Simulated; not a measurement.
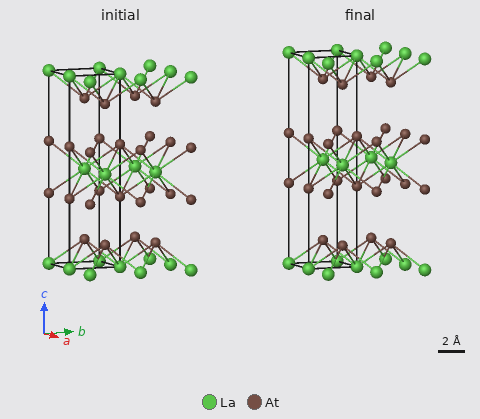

The structure of a crystal of LaAt2 (built on the LaI2-type type) (coarse preliminary run) before (left) and after (right) a relaxation, at one scale.

The picture is a ball-and-stick view of the conventional cell (2 times the calculation's cell), repeated 2 × 2 × 1 with one cell outlined, seen slightly off an axis. Lengths and directions refer to the drawn axes.

The calculation used an electronic-structure code, DFT PBEsol, scalar-relativistic, plane waves, PAW.

Input
```yaml
crystal:
  lattice:
    - [-2.097666178, 2.097666178, 7.4717992111]
    - [2.097666178, -2.097666178, 7.4717992111]
    - [2.097666178, 2.097666178, -7.4717992111]
  atoms:
    - { symbol: La, position: [0.0, 0.0, 0.0] }
    - { symbol: At, position: [0.365, 0.365, 0.0] }
    - { symbol: At, position: [0.635, 0.635, 0.0] }
basis:
  ecutwfc: 600
  ecutrho_ratio: 5
kpoints:
  mp_grid: { grid: [6, 6, 6] }
hamiltonian:
  xc: pbesol
scf:
  occupations: { method: gaussian, width: 0.05 }
output:
  forces: true
  stress: true
  eigenvalues: true
relax:
  f_tol: 0.04
  max_steps: 40
  cell: { stress_tol: 0.4, fix: [volume] }
```

What changed between the two?

Answer. The largest moves relative to the cell, 0.27 Å, are those of At2 and At3. At3 goes along −c. La stays in place. The drawn cell changes at constant volume: a = b 4.195 → 4.012 Å (−4.4 %), c 14.944 → 16.337 Å (+9.3 %). Near-neighbour distances that change, for instance: La1–At2 3.588 → 3.435 Å. The space group stays I4/mmm (No. 139). Over 3 accepted moves (4 points after the start) the energy falls by 70.9 meV per atom. Largest force component: 0.52 eV/Å at the start, 0.0016 eV/Å at the end. The pressure goes from −4.03 to −0.72 GPa. At 1 point the geometry stayed and the basis and grid were re-selected for the new cell (energy shift of 3.6 meV per atom at most each time).

Limits of the set-up: the cutoff lies below the recommended one.

Run time: the PBEsol fixed-volume relaxation behind this (3 atoms in its input) took 35 s on 4 threads (processor not recorded). The program was a development build.
